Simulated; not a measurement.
# One crystal, many levels of theory: PtSe2/PtSe2 (1T bilayer)

Aim: the gap of PtSe2/PtSe2 (1T bilayer) at several levels of theory on one structure, with the time that each takes.

Main program and level: unnamed code; density functionals, hybrids and G0W0, plane waves, PAW.

## (1) The starting structure

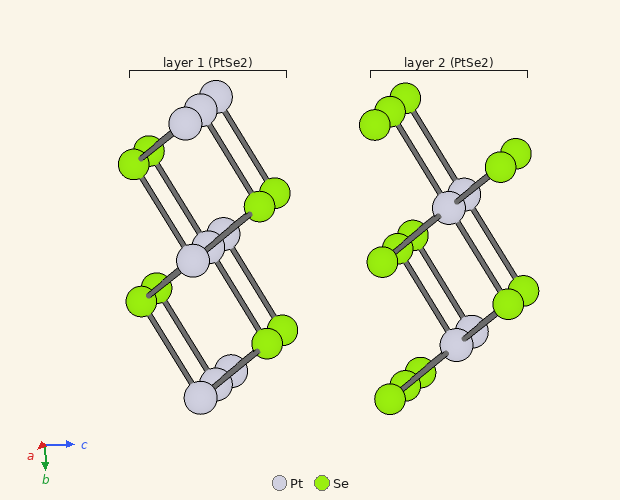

Start, viewed from the side, with the c axis across the page; platinum light grey, selenium green. 2×2×1 cells are drawn. Bonds to atoms that aren't drawn are left out. Some periodic images of atoms are drawn too.

The cell holds 6 atoms: 2 Pt and 4 Se. Its edges and angles: a = 3.710 Å, b = 3.710 Å, c = 39.600 Å, α = 90.0°, β = 90.0°, γ = 120.0°. It derives from Pt1Se2. Regions: layer 1 (PtSe2), 3 atoms (1 Pt and 2 Se); layer 2 (PtSe2), 3 atoms (1 Pt and 2 Se). Vacuum lies along c.

The structure was relaxed with PBE-D3(BJ). At the settings of the band run the largest force is still 0.10 eV/Å. The runs that relaxed it are not among those shown. Spin-orbit coupling is left out unless a step names it. The Coulomb interaction is cut off across the vacuum.

The logs state that the PAW files were generated under PBE.

## (2) PBE on the 6×6×1 mesh

Levels along a band path and on the mesh show where this functional puts the band edges.

This step: DFT, PBE, plane waves, PAW; PAW set soft_1.

Input file input.yaml:

```yaml
crystal:
  lattice:
    - [3.7096870707, 0.0, 0.0]
    - [-1.8548435354, 3.2126832433, 0.0]
    - [0.0, 0.0, 39.6]
  atoms:
    - { symbol: Pt, position: [0.0, 0.0, 0.4298689117] }
    - { symbol: Se, position: [0.3333333333, 0.6666666667, 0.4631409329] }
    - { symbol: Se, position: [0.6666666667, 0.3333333333, 0.3963767553] }
    - { symbol: Pt, position: [0.3333333333, 0.6666666667, 0.5701310883] }
    - { symbol: Se, position: [0.6666666667, 0.3333333333, 0.6036232447] }
    - { symbol: Se, position: [0.0, 0.0, 0.5368590671] }
  periodic: [true, true, false]
kpoints:
  mp_grid: { grid: [6, 6, 1] }
  band_path:
    path:
      - [0, 0, 0]
      - [0.5, 0, 0]
      - [0.3333333333333, 0.3333333333333, 0]
      - [0, 0, 0]
    npoints: 10
hamiltonian:
  xc: pbe
  pseudopotentials: { kind: paw, paw: { folder: soft_1 } }
scf:
  occupations: { method: fermi_dirac, width: 0.02 }
  n_extra_bands: 6
output:
  eigenvalues: true
  forces: true
  stress: true
  write_density: true
  write_potential: true
  elf: true
  volumetric_format: npy
```

Started as:

```console
dft run input.yaml --threads 3 --pin off --max-ram 92160MiB --backend cuda --events-out ev --progress --plain --runs-dir out --devices 1 --max-vram 13GiB
```

Numbers of over 12 decimals in the logs are rounded to 6 here.

What it wrote:

```text
scf.n_extra_bands = 6 over 50 filled bands (N_el = 100.0): the run solves 56 bands
GPUs: using 1 of 1 available (devices: 1).
Engine: dft, x86_64-unknown-linux-gnu
Pseudopotentials: kind: paw
Pseudopotential: Pt, paw, valence charge 18, recommended cutoff 420 eV (normal), soft_1/Pt.paw
Pseudopotential: Se, paw, valence charge 16, recommended cutoff 420 eV (normal), soft_1/Se.paw
Functional definition: PBE
  parameter kappa = 0.804
  parameter beta = 0.066725
  exchange = pbe_x(kappa = kappa, mu = beta*pi^2/3)
  correlation = pbe_c(beta = beta)
device memory: the entry about to start is reckoned to put 5.9 GiB on a device that reports 36.6 GiB free (of which the cap on the GPU budget leaves the run 13.0 GiB)
GPU FFT provider: cuFFT
GPU libraries: cuBLAS 13.8.2, cuFFT 12.4.0, cuSOLVER 12.3.4
Crystal: 6 atoms, lattice volume = 471.955 Å³
Basis set: ecut = 420 eV, 9289 PW (Γ), exchange–correlation on 50×50×540 points (8 copies of the dense FFT grid, shifted against one another)
Bands: 56, of which v1, the nominal top of the filled ones, is band 50 counted from 1 (49 counted from 0)
Symmetry: 12 space group operations
Space group: P-3m1 (ITA 164), of the structure as read, at distance tolerance 7.8e-5 Å
k-points: 7 of 36
Non-local potential: Pt, projectors of the file, l = 0: 3, l = 1: 2, l = 2: 2, l = 3: 1
Non-local potential: Se, projectors of the file, l = 0: 2, l = 1: 2, l = 2: 3, l = 3: 1
PAW form: soft (Blöchl's): semilocal exchange-correlation on the pseudo side does not see the compensation charge
PAW one-centre angular grid: Pt, 590 points (default); XC on 64 Gauss nodes
PAW one-centre angular grid: Se, 590 points (default); XC on 64 Gauss nodes
Initial density: superposition of atomic densities (neutral atoms: chi_scale 0, normalization atom)
Initial wavefunctions: pseudopotential atomic-orbital guess
GPU buffer pool allocated for 168750 grid points (all kernels)
GPU transforms: local potential and band sums: pruned to the plane-wave sphere, on 25×25×270
Functional: x = pbe(κ = 0.804, μ = 0.219515), c = pbe(β = 0.066725)
SCF iter   1: F=—  HF=-46929.670031 eV  |F-HF|=—  |Δ(HF+E_count)|=         —  Δρ=4.14e-2  dr2=8.88e0  ethr=3.10e-3  ⟨swp⟩=13.0  Hψ=2031  notcnv=0
preconditioner: auto → Resta (q_TF=auto, 2.107 Å⁻¹)  ε∞=3.0  [insulator: Δε(μ)=1.257 eV  Ē_g=8.022 eV  σ=0.020 eV  W_gap=1.00  n_scr=80 (ndim 8)  ℏωp=11.3 eV  f_vac=0.706  D(μ)=0.00/eV (n_scr^D=0)  ε∞_Penn≈3.0  vacuum switching on, ρ_ref=4.7e-3 e/Å³]
SCF iter   2: F=—  HF=-46928.707382 eV  |F-HF|=—  |Δ(HF+E_count)|=   9.63e-1  Δρ=2.00e-2  dr2=3.46e0  ethr=3.10e-3  ⟨swp⟩=4.0  Hψ=1020  notcnv=0  defer=14
SCF iter   3: F=—  HF=-46928.101009 eV  |F-HF|=—  |Δ(HF+E_count)|=   6.06e-1  Δρ=9.16e-3  dr2=1.76e-1  ethr=3.10e-3  ⟨swp⟩=3.0  Hψ=700  notcnv=0  defer=9
SCF iter   4: F=—  HF=-46928.085302 eV  |F-HF|=—  |Δ(HF+E_count)|=   1.57e-2  Δρ=2.65e-3  dr2=3.05e-1  ethr=1.76e-4  ⟨swp⟩=4.0  Hψ=769  notcnv=0  defer=9
SCF iter   5: F=—  HF=-46928.063129 eV  |F-HF|=—  |Δ(HF+E_count)|=   2.22e-2  Δρ=8.16e-4  dr2=1.28e-2  ethr=1.76e-4  ⟨swp⟩=3.9  Hψ=613  notcnv=0  defer=9
SCF iter   6: F=—  HF=-46928.061679 eV  |F-HF|=—  |Δ(HF+E_count)|=   1.45e-3  Δρ=2.64e-4  dr2=3.01e-4  ethr=1.28e-5  ⟨swp⟩=2.9  Hψ=697  notcnv=0  defer=10
SCF iter   7: F=—  HF=-46928.061704 eV  |F-HF|=—  |Δ(HF+E_count)|=   2.50e-5  Δρ=8.37e-5  dr2=1.99e-4  ethr=3.01e-7  ⟨swp⟩=4.7  Hψ=1065  notcnv=0  defer=10
SCF iter   8: F=—  HF=-46928.061820 eV  |F-HF|=—  |Δ(HF+E_count)|=   1.17e-4  Δρ=3.51e-5  dr2=1.76e-5  ethr=1.99e-7  ⟨swp⟩=2.6  Hψ=545  notcnv=0  defer=10
SCF iter   9: F=—  HF=-46928.062123 eV  |F-HF|=—  |Δ(HF+E_count)|=   3.03e-4  Δρ=8.40e-6  dr2=2.66e-6  ethr=1.76e-8  ⟨swp⟩=3.1  Hψ=670  notcnv=0  defer=10
SCF iter  10: F=—  HF=-46928.062123 eV  |F-HF|=—  |Δ(HF+E_count)|=   2.67e-7  Δρ=2.87e-6  dr2=3.52e-7  ethr=2.66e-9  ⟨swp⟩=2.7  Hψ=682  notcnv=0  defer=10
SCF iter  11: F=-46928.062124 eV  HF=-46928.062124 eV  |F-HF|=1.13e-9  |Δ(HF+E_count)|=   9.32e-8  Δρ=8.39e-7  dr2=1.50e-8  ethr=1.00e-10  ⟨swp⟩=25.9  Hψ=4151  notcnv=0
SCF 1 converged in 11 iterations: F = -46928.062124 eV  dr2 = 1.50e-8
[...]
device memory: the entry about to start is reckoned to put 4.3 GiB on a device that reports 45.9 GiB free (of which the cap on the GPU budget leaves the run 13.0 GiB)
NSCF: frozen V_eff on 31 k-points
WARN: The input density's exchange-correlation potential varies sharply where the density is thin. Do not read a vacuum level from v_tot or v_xc, or from such a field of the output density. On a cell that repeats whose density bears no net charge and no dipole along the vacuum's axis use v_es (v_loc + v_h of the components); under efield.dipole_correction with no amplitude use v_es + v_field, which holds any external [...]
SCF converged after 11 iterations
Free energy (F): -46928.062124 eV
Harris-Foulkes:  -46928.062124 eV  (|F-HF|=1.13e-9)
Internal energy: -46928.062124 eV  (E = F + TS)
E sigma→0 (E₀):  -46928.062124 eV
Fermi energy:    -4.746768 eV
--- Per-component energies (eV) ---
  E_band       = -3696.927766
  E_kinetic    = 1633.751089
  E_local      = -504146.513282  (includes V_loc(G=0)·N_el)
  E_nonlocal   = -1008.897601
  E_hartree    = 251059.342319
  E_xc         = -804.756316
  E_vxc        = -903.872254  (∫ρ·V_xc dr)
  E_paw        = -27488.933426  (= ΣΔE_a)
  E_vpaw       = -1390.040096  (= ΣTr[D̂ρ^β])
  E_aug_tail   = 0.000765  (compensation charges beyond the density's cutoff)
  E_ewald      = 233827.944328
  E_smearing   = -0.000000  (= −TS)
  E_closure    = 0.000000  (closes the sum)
  Σ components = -46928.062124   (vs F -46928.062124, Δ=0.00e0)
--- Forces (eV/Å), atoms counted from 1 ---
  atom   1  Pt    -0.00000000    -0.00000000    -0.08289178
  atom   2  Se     0.00000000    -0.00000000    -0.04586802
  atom   3  Se    -0.00000000    -0.00000000    -0.10272771
  atom   4  Pt     0.00000000     0.00000000     0.08289178
  atom   5  Se     0.00000000     0.00000000     0.10272771
  atom   6  Se    -0.00000000     0.00000000     0.04586802
  max |Σ_I F_I| component: 6.94e-18 eV/Å
--- 2D stress c σ (N/m, compression-positive) ---
        3.005509      -0.000000       0.000000
       -0.000000       3.005509       0.000000
        0.000000       0.000000       0.000000
  P = ½ c Tr σ = 3.0055 N/m
--- Band table (eV; the first three rows and the last of 7) ---
  k-point 0: bands = [... 46 lower, -5.7699, -5.6287, -5.6287, -5.5012, -2.7966, -2.7966, -2.6679, -2.6679, ... 2 higher]
  k-point 1: bands = [... 46 lower, -5.8689, -5.8481, -5.6820, -5.2331, -4.0937, -3.7967, -3.1566, -2.9430, ... 2 higher]
  k-point 2: bands = [... 46 lower, -6.6057, -6.4913, -6.4478, -6.0830, -4.1533, -3.4445, -3.2588, -2.9467, ... 2 higher]
  k-point 6: bands = [... 46 lower, -6.7206, -6.6169, -6.6158, -6.6158, -4.2808, -3.9191, -3.9191, -3.5490, ... 2 higher]
```

Elapsed: 6 s, on 1 × NVIDIA H100 80GB HBM3 (shared by 6 runs) with 3 threads of AMD EPYC 7R13 (Zen 3), shared host; peak memory 1.1 GiB.

This step gave:

```yaml
filled_bands: 50
gap: 0.6581 eV
valence_top_at: k = (0.067, 0.067, 0.000)
conduction_bottom_at: k = (0.250, 0.000, 0.000)
least_direct_gap: 1.103 eV
cell_height: 39.6 Å
thickness_between_outer_atoms: 8.207 Å
ionisation_potential_top_face: 5.137 eV
electron_affinity_top_face: 4.478 eV
```

Over mesh and path the gap is 0.658 eV, from k = (0.067, 0.067, 0.000) to k = (0.250, 0.000, 0.000). The least direct gap found is 1.103 eV, at k = (0.200, 0.000, 0.000). On the 6×6×1 mesh alone the same run gives 0.952 eV, so that mesh misses an edge of PBE: 0.952 − 0.658 = +0.294 eV. The program's warnings for this run: xc potential rough in thin density.

## (3) PBE+SOC on the 6×6×1 mesh

This run has two-component orbitals with spin-orbit coupling.

This step: DFT, PBE with spin-orbit coupling, plane waves, PAW; PAW set soft_1.

Edit input.yaml of step 2 so:

```diff
@@ -17,13 +17,18 @@
     path:
-      - [0, 0, 0]
-      - [0.5, 0, 0]
-      - [0.3333333333333, 0.3333333333333, 0]
-      - [0, 0, 0]
-    npoints: 10
+      - [0.0, 0.0, 0.0]
+      - [0.5, 0.0, 0.0]
+      - [0.3333333333, 0.3333333333, 0.0]
+      - [0.0666666667, 0.0666666667, 0.0]
+      - [0.25, 0.0, 0.0]
+      - [0.2, 0.0, 0.0]
+    npoints: 1
 hamiltonian:
   xc: pbe
-  pseudopotentials: { kind: paw, paw: { folder: soft_1 } }
+  pseudopotentials: { kind: paw_fr, paw: { folder: soft_1 } }
 scf:
   occupations: { method: fermi_dirac, width: 0.02 }
-  n_extra_bands: 6
+  n_extra_bands: 12
+magnetization:
+  noncollinear: true
+  spin_orbit: true
 output:
@@ -32,5 +37 @@
   stress: true
-  write_density: true
-  write_potential: true
-  elf: true
-  volumetric_format: npy
```

What it wrote:

```text
[...]
GPUs: using 1 of 1 available (devices: 1).
[...]
non-collinear run that drives no moment, with spin-orbit: no starting moment large enough to seed its density (crystal.atoms[].spin), no starting occupations that ask for one, no magnetisation constraint and no magnetic field, so the semilocal B_xc is pinned to zero
[...]
GPU FFT provider: cuFFT
GPU libraries: cuBLAS 13.8.2, cuFFT 12.4.0, cuSOLVER 12.3.4
Crystal: 6 atoms, lattice volume = 471.955 Å³
Basis set: ecut = 420 eV, 9289 PW (Γ), exchange–correlation on 50×50×540 points (8 copies of the dense FFT grid, shifted against one another)
Bands: 112, of which v1, the nominal top of the filled ones, is band 100 counted from 1 (99 counted from 0)
Symmetry: 12 space group operations + 12 with time reversal
[...]
k-points: 7 of 36
[...]
atom   2  Se     0.00000000     0.00000000    -0.02608647
  atom   3  Se    -0.00000000    -0.00000000    -0.11957669
  atom   4  Pt     0.00000000     0.00000000     0.08753988
  atom   5  Se     0.00000000     0.00000000     0.11957669
  atom   6  Se    -0.00000000     0.00000000     0.02608647
  max |Σ_I F_I| component: 3.12e-17 eV/Å
--- 2D stress c σ (N/m, compression-positive) ---
        3.069398      -0.000000       0.000000
        0.000000       3.069398       0.000000
        0.000000       0.000000       0.000000
  P = ½ c Tr σ = 3.0694 N/m
--- Band table (eV; the first three rows and the last of 7) ---
  k-point 0: bands = [... 96 lower, -5.4265, -5.4265, -5.3981, -5.3981, -2.8170, -2.8170, -2.7796, -2.7796, ... 8 higher]
  k-point 1: bands = [... 96 lower, -5.5996, -5.5996, -5.1756, -5.1756, -4.0859, -4.0859, -3.7948, -3.7948, ... 8 higher]
  k-point 2: bands = [... 96 lower, -6.2814, -6.2814, -5.9809, -5.9809, -4.1275, -4.1275, -3.4367, -3.4367, ... 8 higher]
  k-point 6: bands = [... 96 lower, -6.5399, -6.5399, -6.5145, -6.5145, -4.2658, -4.2658, -3.9125, -3.9125, ... 8 higher]
[key lines of the parts left out:]
SCF converged after 10 iterations
Magnetization: |M| = 0.0000 μB,  M = (+0.0000, +0.0000, +0.0000) μB
Free energy (F): -46998.038325 eV
Fermi energy:    -4.710722 eV
```

Run time: 9.6 s. Hardware: 1 × NVIDIA H100 80GB HBM3 (shared by 6 runs) with 3 threads; peak memory 1.3 GiB; 15 s of CPU time.

This step gave:

```yaml
gap: 0.6406 eV
valence_top_at: k = (0.067, 0.067, 0.000)
conduction_bottom_at: k = (0.250, 0.000, 0.000)
least_direct_gap: 1.034 eV
cell_height: 39.6 Å
thickness_between_outer_atoms: 8.207 Å
ionisation_potential_top_face: 5.090 eV
electron_affinity_top_face: 4.450 eV
```

Over mesh and listed points the gap is 0.641 eV, from k = (0.067, 0.067, 0.000) to k = (0.250, 0.000, 0.000). The least direct gap found is 1.034 eV, at k = (0.200, 0.000, 0.000). On the 6×6×1 mesh alone the same run gives 0.910 eV, so that mesh misses an edge of PBE+SOC: 0.910 − 0.641 = +0.269 eV. PBE+SOC against PBE: 0.641 − 0.658 = −0.017 eV, with the same mesh, set of files (read in its fully relativistic form for the spin-orbit run) and cutoff, and both edges at the same k points. The spin-orbit run sees mesh and listed points alone, so its gap is an upper bound: the coupling can move an edge off these points, and the change over the zone, its sign included where it is small, is not known.

## (4) HSE06 on the 6×6×1 mesh

HSE06 mixes in a quarter of exact exchange at short range.

This step: DFT, HSE06, plane waves, PAW; PAW set soft_1.

Edit input.yaml of step 3 so:

```diff
@@ -25,13 +25,8 @@
 hamiltonian:
-  xc: pbe
-  pseudopotentials: { kind: paw_fr, paw: { folder: soft_1 } }
+  xc: hse06
+  pseudopotentials: { kind: paw, paw: { folder: soft_1 } }
 scf:
-  occupations: { method: fermi_dirac, width: 0.02 }
-  n_extra_bands: 12
-magnetization:
-  noncollinear: true
-  spin_orbit: true
+  occupations: { method: fixed }
+  n_extra_bands: 6
 output:
   eigenvalues: true
-  forces: true
-  stress: true
```

What it wrote:

```text
[...]
GPUs: using 1 of 1 available (devices: 1).
[...]
davidson cushion auto → on  (no smearing: the cushion is to keep the highest requested band from converging to the state above it; pin scf.eigensolver.cushion to override)
[...]
GPU FFT provider: cuFFT
GPU libraries: cuBLAS 13.8.2, cuFFT 12.4.0, cuSOLVER 12.3.4
Crystal: 6 atoms, lattice volume = 471.955 Å³
Basis set: ecut = 420 eV, 9289 PW (Γ)
[...]
k-point 0: bands = [... 46 lower, -6.2364, -6.0803, -6.0803, -5.8901, -2.6201, -2.6201, -2.4787, -2.4787, ... 2 higher]
  k-point 1: bands = [... 46 lower, -6.4687, -6.4131, -6.2290, -5.7070, -4.0048, -3.6935, -2.9771, -2.7401, ... 2 higher]
  k-point 2: bands = [... 46 lower, -7.3279, -7.1852, -7.1456, -6.7108, -4.0388, -3.2824, -3.0718, -2.7217, ... 2 higher]
  k-point 6: bands = [... 46 lower, -7.6802, -7.5611, -7.5298, -7.5298, -4.1646, -3.7548, -3.7548, -3.3403, ... 2 higher]
  the weakly bound empty levels are not read free of the cell's end (exact_exchange)
[key lines of the parts left out:]
Free energy (F): -46938.373309 eV
Fermi energy:    -5.707035 eV
```

The job ended after 51 s (1 × NVIDIA H100 80GB HBM3 (shared by 6 runs) with 3 threads; peak memory 2 GiB).

Numbers from this step:

| Quantity | Value |
| --- | --- |
| gap | 1.189 eV |
| valence top at | k = (0.067, 0.067, 0.000) |
| conduction bottom at | k = (0.250, 0.000, 0.000) |
| least direct gap | 1.678 eV |
| ionisation potential (top face) | 5.581 eV |
| electron affinity (top face) | 4.392 eV |
| exact-exchange fraction | 0.25 |

Over mesh and listed points the gap is 1.189 eV, from k = (0.067, 0.067, 0.000) to k = (0.250, 0.000, 0.000). The least direct gap found is 1.678 eV, at k = (0.200, 0.000, 0.000). On the 6×6×1 mesh alone the same run gives 1.542 eV, so that mesh misses an edge of HSE06: 1.542 − 1.189 = +0.353 eV. HSE06 against PBE: 1.189 − 0.658 = +0.531 eV, with the same mesh, files and cutoff, and both edges at the same k points.

## (5) G0W0@PBE, 6×6×1 mesh, 766 empty bands, screening to 80 eV, PAW set soft_1 files

G0W0 replaces the xc potential by a self-energy built once from the orbitals of the start. Levels are corrected in the window of bands that the input names, at points of the mesh.

This step: G0W0 on PBE, plane waves, PAW; PAW set soft_1.

Edit input.yaml of step 4 so:

```diff
@@ -15,13 +15,4 @@
   mp_grid: { grid: [6, 6, 1] }
-  band_path:
-    path:
-      - [0.0, 0.0, 0.0]
-      - [0.5, 0.0, 0.0]
-      - [0.3333333333, 0.3333333333, 0.0]
-      - [0.0666666667, 0.0666666667, 0.0]
-      - [0.25, 0.0, 0.0]
-      - [0.2, 0.0, 0.0]
-    npoints: 1
 hamiltonian:
-  xc: hse06
+  xc: pbe
   pseudopotentials: { kind: paw, paw: { folder: soft_1 } }
@@ -29,4 +20,8 @@
   occupations: { method: fixed }
-  n_extra_bands: 6
-output:
-  eigenvalues: true
+  convergence: { dr2_threshold: 1.0e-10 }
+gw:
+  n_empty_bands: 766
+  ecut_chi: 80.0
+  qp_bands: [v2, c2]
+  qp_kpoints: band_edges
+  screening: { model: contour_deformation }
```

What it wrote:

```text
GPUs: using 1 of 1 available (devices: 1).
[...]
GPU FFT provider: cuFFT
GPU libraries: cuBLAS 13.8.2, cuFFT 12.4.0, cuSOLVER 12.3.4
Crystal: 6 atoms, lattice volume = 471.955 Å³
Basis set: ecut = 420 eV, 9289 PW (Γ)
Bands: 60, of which v1, the nominal top of the filled ones, is band 50 counted from 1 (49 counted from 0)
Symmetry: 12 space group operations
[...]
k-points: 7 of 36
[...]
1    52     -3.7965   -16.2349    -2.6841   -19.2863  0.7163    -3.4230    -3.4294  root
[...]
6    49     -6.6156   -24.8684     3.3359   -21.2609  0.6921    -6.8910    -6.8872  root
     6    50     -6.6156   -24.8684     3.3359   -21.2609  0.6921    -6.8910    -6.8872  root
     6    51     -4.2807   -15.3498    -2.8341   -18.5200  0.7210    -3.9405    -3.9447  root
     6    52     -3.9190   -15.9326    -3.0032   -19.3334  0.7118    -3.5141    -3.5214  root
[key lines of the parts left out:]
SCF converged after 15 iterations
Free energy (F): -46928.062055 eV
Fermi energy:    -5.232914 eV
```

Run time: 53 s. Hardware: 1 × NVIDIA H100 80GB HBM3 (shared by 6 runs) with 3 threads; peak memory 2.8 GiB.

This step gave:

| Quantity | Value |
| --- | --- |
| bands summed | 816 |
| plane waves in the screening matrix | 795 |
| G0W0 gap over the corrected points | 1.517 eV |
| k of the valence top | 0, 0.1667, 0 |
| k of the conduction bottom | 0.3333, 0.3333, 0 |
| starting gap on the mesh | 0.9522 eV |
| Z at the valence top | 0.7174 |
| Z at the conduction bottom | 0.7210 |
| least direct G0W0 gap over the corrected points | 1.719 eV |

Over 6 of 7 irreducible mesh points the G0W0 gap is 1.517 eV, from k = (0.000, 0.167, 0.000) to k = (0.333, 0.333, 0.000). The PBE gap of this run on the mesh is 0.952 eV. The two states that bound the G0W0 gap lie that far apart at the start, so the correction of the gap is 1.517 − 0.952 = +0.565 eV.

(Continued in part 2 of 2.)

[Paths, hosts, dates, memory and timing lines, banners, echoed tables and standing remarks are left out of the program output.]

[Logs are printed without paths, hosts, clocks, repeated set-up lines and the standing remarks that a program may print on its own settings, such as how far it seeks lower states.]

[Runs of the session that timed out or met a known fault of the program may be left out.]

[Cells called generated may have been cut or substituted from an entry of the Crystallography Open Database or the Materials Project.]

[Hosts, paths, dates, database ids (printed as entryN), source tags and the programs' standing remarks are cut or masked in the printed files.]
